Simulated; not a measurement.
# Amorphous Si₃N₄: density of states by PBEsol, PBE, r²SCAN and HSE06

Amorphous Si₃N₄. The cell has 84 atoms. It was melted and quenched with a machine-learned potential, then relaxed with PBE. The same atoms were then run with PBEsol, PBE, r²SCAN and HSE06, each at the Γ point alone. Each curve has its zero at its own highest filled level.

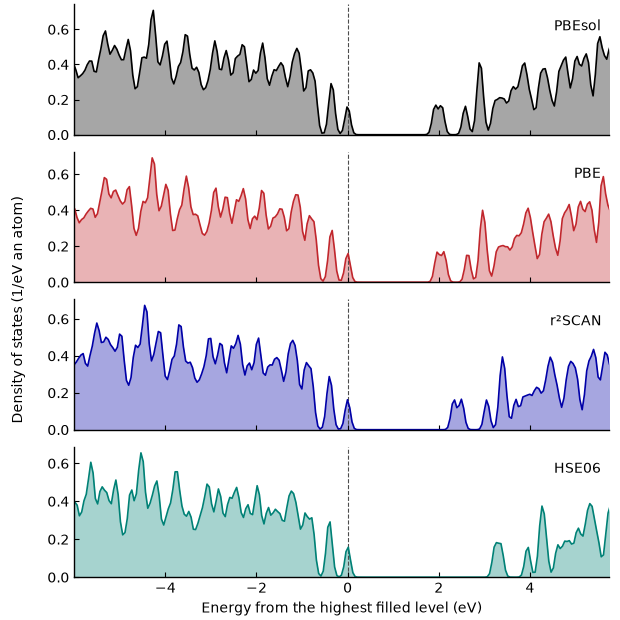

| functional | gap (eV) |
| --- | --- |
| PBEsol | 1.92 |
| PBE | 1.97 |
| r²SCAN | 2.33 |
| HSE06 | 3.24 |

From PBEsol to HSE06 the gap grows by 1.32 eV, from 1.92 to 3.24 eV.

Unless a measurement is named, the values are calculated.

Run times and hardware (SCF and DOS, Si3N4, 84 atoms, k-mesh 1×1×1), all on 4 threads of AMD EPYC 9R45 (Zen 5), shared host:

| level | cutoff | wall time |
| --- | --- | --- |
| PBE | 420 eV | 3.4 s |
| HSE06 | 420 eV | 42 s |
| r2SCAN | 500 eV | 9.3 s |
| PBEsol | 420 eV | 3.4 s |
